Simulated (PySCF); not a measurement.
# Single-point calculation, with input and output: Sb₂

Sb₂, multiplicity 105, set up with RKS-lc_wpbe/sbkjc (PySCF 2.14.0).

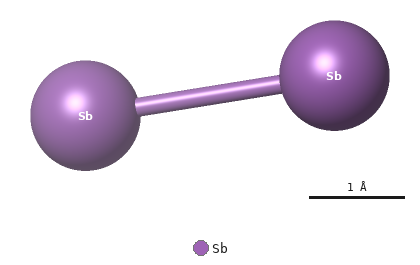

Figure 1. The input geometry (ball-and-stick view, seen at an oblique angle). Sticks mark near contacts.

## The input
```python
from pyscf import gto, dft

mol = gto.M(
    atom='Sb 0 0 0; Sb 0 0 2.73',
    basis='sbkjc',
    ecp={'Sb': 'sbkjc'},
    charge=0,
    spin=104,
    symmetry=True,
    verbose=4,
)
mf = dft.RKS(mol, xc='lc_wpbe')
mf.kernel()
mf.mulliken_pop()
mf.dip_moment()
print('orbital energies (hartree):', mf.mo_energy[..., max(0, mol.nelec[1]-3):mol.nelec[0]+3].round(4))
```

Launched with:
```bash
OMP_NUM_THREADS=1 python input.py
```

## The program's output
```
AssertionError
```

## What the run reported

| quantity | value |
| --- | --- |
| outcome | refused by the program |
| hardware | 1 CPU thread, shared host |

## What went wrong

Some settings of this run were drawn to be unusual or wrong. The program refused the input.

Timing: the PySCF run behind this (2 atoms in its input) lasted 0.58 s of wall time on one thread of Arm Neoverse V1. The machine was shared with other jobs.
